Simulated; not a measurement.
# Mending a single-point calculation on Nb2N

System: Nb2N (slab, 6 atoms in the cell).
Method of the first run: DFT, PBE, dispersion d3bj, plane waves, PAW, PAW set soft_1.

Text and figures count atoms from 1; the logs count them from 0 in places.

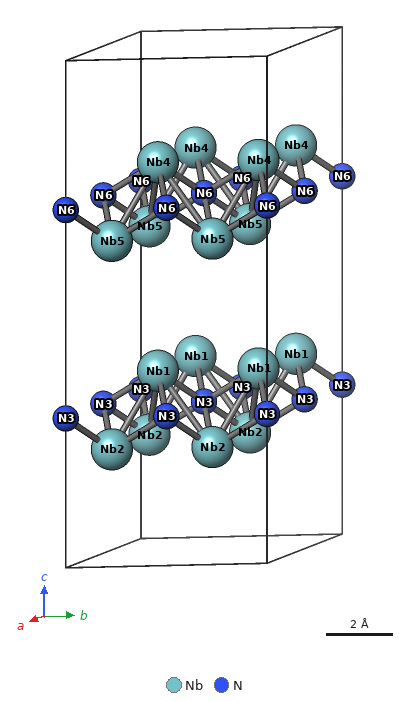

**Figure 1.** The structure as given in the input (ball-and-stick view of the 2 × 2 repeat of the cell, with the vacuum cut short, seen slightly off an axis; atoms are numbered from 1 in the order of the input).

**Input, the first run**
```yaml
crystal:
  lattice:
    - [3.1149508386, 0.0, 0.0]
    - [-1.5574754193, 2.6976265578, 0.0]
    - [0.0, 0.0, 22.0289402058]
  atoms:
    - { symbol: Nb, position: [0.3333333333, 0.6666666667, 0.3070719717] }
    - { symbol: Nb, position: [0.6666666667, 0.3333333333, 0.2042767359] }
    - { symbol: "N", position: [0.0, 0.0, 0.2556743538] }
    - { symbol: Nb, position: [0.3333333333, 1.6666666667, 0.6005254943] }
    - { symbol: Nb, position: [0.6666666667, 1.3333333333, 0.4977302585] }
    - { symbol: "N", position: [0.0, 1.0, 0.5491278764] }
basis:
  ecutwfc: 420
kpoints:
  mp_grid: { grid: [12, 12, 1] }
hamiltonian:
  xc: pbe
  pseudopotentials: { kind: paw, paw: { folder: soft_1 } }
  dispersion: d3bj
scf:
  occupations: { method: gaussian, width: 0.1 }
  max_iter: "yes please"
output:
  forces: true
  eigenvalues: true
efield:
  axis: 3
  dipole_correction: true
  ramp_width: 0.04
```

Command:
```bash
dft run input.yaml --threads 1 --pin off --max-ram 3072MiB --backend cpu --events-out ev --progress --plain --runs-dir out
```

Hardware: 1 thread of Arm Neoverse V1, 24 GiB of memory available, shared host.

**Output (the first run)**
```
Error: YAML parse error: error: line 23 column 13: invalid u64
  --> <input>:23:13
   |
21 | scf:
22 |   occupations: { method: gaussian, width: 0.1 }
23 |   max_iter: "yes please"
   |             ^ invalid u64
24 | output:
25 |   forces: true
   |
```

Question: Diagnose this run and give a change of the input that cures it.

Answer: A setting was made wrong on purpose: a value of the wrong type. The program refused the input: “YAML parse error: error: line 23 column 13: invalid u64 --> <input>:23:13 | 21 | scf: 22 | occupations: { method: gaussian, width: 0.1 } 23 | max_iter: "yes please" | ^ invalid u64 24 | output: 25 | forces: true |”

A run of the same system that converges differs from this input as follows (lines with − go, lines with + come):
```diff
-  max_iter: "yes please"
```

**Output, shortened to warnings, some set-up lines, iterations and results (the second run)**
```
Basis set: ecut = 420 eV, 3577 PW (Γ), exchange–correlation on 48×48×300 points (8 copies of the dense FFT grid, shifted against one another)
Symmetry: 6 space group operations
k-points: 19 of 144 (time reversal used)
Initial density: superposition of atomic densities (neutral atoms: chi_scale 0, normalization atom)
[...]
SCF iter   1: F=—  HF=-18988.219993 eV  |F-HF|=—  |Δ(HF+E_count)|=         —  Δρ=1.10e-1  dr2=3.89e1  ethr=3.10e-3  p=0.000 e·Å  D=9.45e-8 V/Å  ΔV_dip=-0.00 eV  …
SCF iter   2: F=—  HF=-18979.588460 eV  |F-HF|=—  |Δ(HF+E_count)|=    8.63e0  Δρ=3.36e-2  dr2=3.30e0  ethr=3.10e-3  p=0.000 e·Å  D=1.54e-4 V/Å  ΔV_dip=-0.00 eV  …
SCF iter   3: F=—  HF=-18979.596127 eV  |F-HF|=—  |Δ(HF+E_count)|=   7.67e-3  Δρ=1.68e-2  dr2=7.19e-1  ethr=3.10e-3  p=0.001 e·Å  D=6.44e-4 V/Å  ΔV_dip=-0.01 eV  …
SCF iter   4: F=—  HF=-18979.409057 eV  |F-HF|=—  |Δ(HF+E_count)|=   1.87e-1  Δρ=3.32e-3  dr2=3.59e-2  ethr=1.16e-3  p=0.000 e·Å  D=9.04e-5 V/Å  ΔV_dip=-0.00 eV  …
SCF iter   5: F=—  HF=-18979.407435 eV  |F-HF|=—  |Δ(HF+E_count)|=   1.62e-3  Δρ=8.52e-4  dr2=1.03e-3  ethr=5.80e-5  p=0.000 e·Å  D=9.22e-5 V/Å  ΔV_dip=-0.00 eV  …
SCF iter   6: F=—  HF=-18979.408485 eV  |F-HF|=—  |Δ(HF+E_count)|=   1.05e-3  Δρ=1.89e-4  dr2=6.40e-5  ethr=1.66e-6  p=0.000 e·Å  D=3.70e-5 V/Å  ΔV_dip=-0.00 eV  …
SCF iter   7: F=—  HF=-18979.408405 eV  |F-HF|=—  |Δ(HF+E_count)|=   8.07e-5  Δρ=7.51e-5  dr2=2.34e-5  ethr=1.03e-7  p=-0.000 e·Å  D=-1.04e-6 V/Å  ΔV_dip=0.00 eV  …
SCF iter   8: F=—  HF=-18979.408402 eV  |F-HF|=—  |Δ(HF+E_count)|=   2.76e-6  Δρ=1.75e-5  dr2=5.89e-7  ethr=3.78e-8  p=-0.000 e·Å  D=-3.41e-6 V/Å  ΔV_dip=0.00 eV  …
SCF iter   9: F=—  HF=-18979.408402 eV  |F-HF|=—  |Δ(HF+E_count)|=   3.34e-7  Δρ=5.23e-6  dr2=1.29e-7  ethr=1.61e-10  p=-0.000 e·Å  D=-1.20e-6 V/Å  ΔV_dip=0.00 eV  …
SCF iter  10: F=-18979.408402 eV  HF=-18979.408402 eV  |F-HF|=7.68e-10  |Δ(HF+E_count)|=   2.31e-9  Δρ=2.19e-6  dr2=9.42e-9  ethr=1.61e-10  p=-0.000 e·Å  D=-7.92e-7 V/Å  …
SCF 1 converged in 10 iterations: F = -18979.408402 eV  dr2 = 9.42e-9
SCF converged after 10 iterations
Free energy (F): -18979.408402 eV
Harris-Foulkes:  -18979.408402 eV  (|F-HF|=7.68e-10)
Internal energy: -18979.387604 eV  (E = F + TS)
E sigma→0 (E₀):  -18979.398003 eV
Entropy (-TS):   -0.020798 eV (-3.466 meV/atom)
Fermi energy:    5.756194 eV
Dipole field:    D = 0.000008 V/Å  (p = 0.000009 e·Å, saw-weighted, corrected)
Work function:   Φ+ = 4.5852 eV   Φ− = 4.5854 eV
Levels:          The Fermi level and band energies are counted from a zero that moves with the ramp; work functions are not
--- Per-component energies (eV) ---
  E_band       = -1011.080407
  E_kinetic    = 1747.830795
  E_local      = -37889.619296  (includes V_loc(G=0)·N_el)
  E_nonlocal   = 447.694380
  E_hartree    = 18071.040734
  E_xc         = -779.049539
  E_vxc        = -949.799690  (∫ρ·V_xc dr)
  E_paw        = -12583.774553  (= ΣΔE_a)
  E_vpaw       = -509.270839  (= ΣTr[D̂ρ^β])
  E_aug_tail   = 0.001933  (compensation charges beyond the density's cutoff)
  E_efield     = 0.000000  (sawtooth field / dipole correction)
  E_vefield    = 0.000000  (∫n·V_field dr)
  E_ewald      = 12008.700447
  E_disp       = -2.212505  (pairwise vdW)
  E_smearing   = -0.020798  (= −TS)
  E_closure    = -0.000000  (closes the sum)
  Σ components = -18979.408402   (vs F -18979.408402, Δ=0.00e0)
--- Forces (eV/Å), atoms counted from 1 ---
  atom   1  Nb     0.00000000     0.00000000     0.99402815
  atom   2  Nb    -0.00000000    -0.00000000    -0.12429051
  atom   3  N      0.00000000     0.00000000     0.09897641
  atom   4  Nb     0.00000000     0.00000000     0.12429727
  atom   5  Nb    -0.00000000    -0.00000000    -0.99403353
  atom   6  N     -0.00000000    -0.00000000    -0.09897086
  max |Σ_I F_I| component: 6.92e-6 eV/Å
```

**The two runs side by side**

| quantity | the first run | the second run |
| --- | --- | --- |
| outcome | refused | converged |
| free energy per atom (eV) | – | −3163.2347 |
| gap on the mesh (eV) | – | 0.00 |
| work function (eV) | – | 4.59 |
| largest force (eV/Å) | – | 0.994 |
| SCF iterations | – | 10 |
| irreducible k-points | – | 19 |
| plane waves at Γ | – | 3577 |
